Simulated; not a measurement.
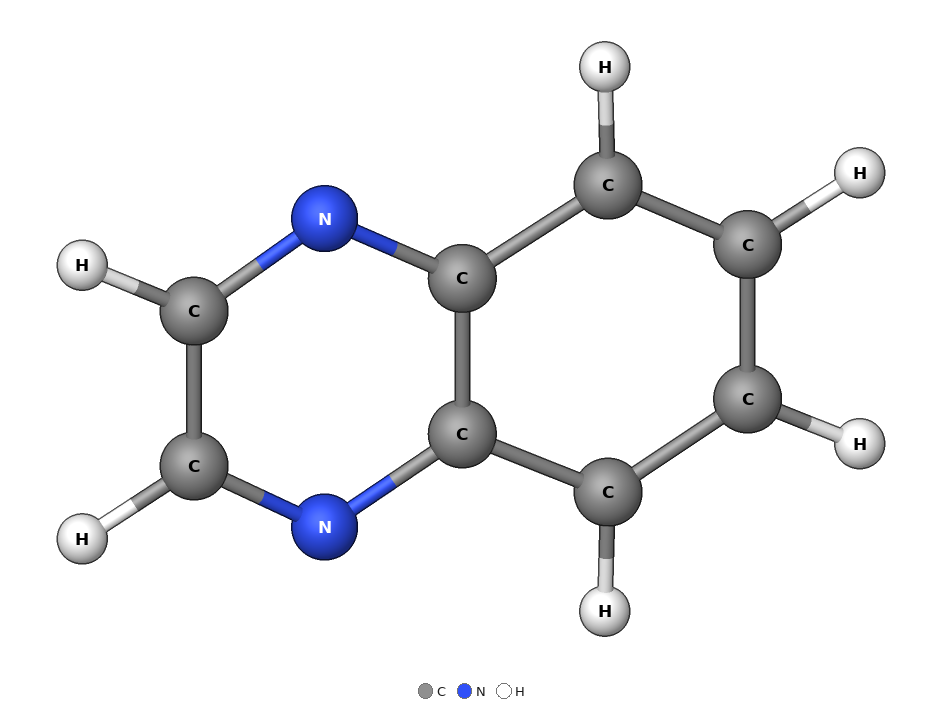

Starting geometry of the run.

Input file:

```yaml
crystal:
  periodic: [false, false, false]
  atoms:
    - {symbol: C, position_ang: [0.528594, -1.899249, 1.220870]}
    - {symbol: C, position_ang: [1.724604, -1.400437, 0.664531]}
    - {symbol: C, position_ang: [1.715979, -0.275603, -0.112328]}
    - {symbol: C, position_ang: [0.502782, 0.396529, -0.363225]}
    - {symbol: N, position_ang: [0.503452, 1.510039, -1.133674]}
    - {symbol: C, position_ang: [-0.652384, 2.083255, -1.326376]}
    - {symbol: C, position_ang: [-1.851297, 1.583273, -0.768614]}
    - {symbol: N, position_ang: [-1.885332, 0.513711, -0.022594]}
    - {symbol: C, position_ang: [-0.701410, -0.105639, 0.197019]}
    - {symbol: C, position_ang: [-0.662296, -1.267468, 0.994001]}
    - {symbol: H, position_ang: [0.559042, -2.792713, 1.833740]}
    - {symbol: H, position_ang: [2.657384, -1.917588, 0.857643]}
    - {symbol: H, position_ang: [2.620439, 0.128125, -0.551401]}
    - {symbol: H, position_ang: [-0.672608, 2.978743, -1.942551]}
    - {symbol: H, position_ang: [-2.791977, 2.094921, -0.956543]}
    - {symbol: H, position_ang: [-1.594941, -1.629918, 1.409492]}
basis:
  gaussian: {orbitals: "6-31G*"}
magnetization: {spin_polarized: true, initial_magnetization: 0}
hamiltonian: {xc: {name: r2SCAN}, dispersion: d3bjatm}
md: {timestep: 0.5 fs, n_steps: 20, ensemble: nvt_langevin, temperature: 300, initial_velocities: maxwell_boltzmann, friction: 0.01, seed: 191}
```

Command:

```sh
dft run in.yaml --threads 2 --pin off --events-out ev --progress --plain --max-ram 22528MiB --backend cpu
```

What the program printed (its end):

```
mean field -11366.59976371 eV, -417.7148367582 hartree, gradient 2.6e-5 eV, S^2 0.000000; 2 other end points of the search recorded, 0 dependent functions left out
the calculation of the forces begins
reference -11366.59977246 eV, -417.7148370797 hartree; 34, 34 occupied and 128, 128 virtual orbitals, 1912 factors
md step    20: t =    10.00 fs  T =   154.4 K  F+E_penalty+E_count = -11366.74908907 eV  E_kin = 0.319304 eV  (71 SCF iters)
Total energy: -11366.74909782 eV, -417.7203246856 hartree
Atom 0 at     0.461952    -1.933232     1.200626 Å, force     0.849406     0.316401     0.499718 eV/Å
Atom 1 at     1.696387    -1.439634     0.668308 Å, force    -0.408654    -0.260497    -0.268027 eV/Å
Atom 2 at     1.741155    -0.243273    -0.043144 Å, force    -0.567062    -0.965534    -0.155714 eV/Å
Atom 3 at     0.515149     0.421355    -0.347972 Å, force     0.584949     0.216654    -0.436922 eV/Å
Atom 4 at     0.530133     1.520852    -1.176668 Å, force     0.082452     0.071208     0.238044 eV/Å
Atom 5 at    -0.644497     2.089698    -1.399408 Å, force    -0.074669    -1.632389     1.152166 eV/Å
Atom 6 at    -1.823392     1.536781    -0.785826 Å, force    -0.844387     1.181683    -0.311399 eV/Å
Atom 7 at    -1.909852     0.499813     0.027759 Å, force     0.780189     0.739564    -1.124787 eV/Å
Atom 8 at    -0.698127    -0.099752     0.188127 Å, force    -0.241050     0.245587     0.931412 eV/Å
Atom 9 at    -0.690020    -1.198528     1.049051 Å, force     0.484428    -1.123697    -0.070372 eV/Å
Atom 10 at     0.478212    -2.828700     1.832809 Å, force    -0.044724     0.144897    -0.264915 eV/Å
Atom 11 at     2.571751    -2.096564     0.743952 Å, force    -0.030763     0.472722     0.145513 eV/Å
Atom 12 at     2.662561     0.079528    -0.510271 Å, force     0.087682     0.297440    -0.017176 eV/Å
Atom 13 at    -0.685184     2.983914    -2.006137 Å, force    -0.053738     0.145683    -0.232883 eV/Å
Atom 14 at    -2.759049     2.061669    -0.945367 Å, force    -0.276661     0.172031    -0.156604 eV/Å
Atom 15 at    -1.621463    -1.515312     1.491196 Å, force    -0.327399    -0.021753     0.071946 eV/Å
Dipole moment:     0.061800    -0.106156     0.022026 e Å
```

The calculation finished and met its thresholds.

Run time: the run behind this (16 atoms in its input) took 4.6 min of wall time on 2 threads of AMD EPYC 7R13. The host was shared with other jobs. The program was a development build.
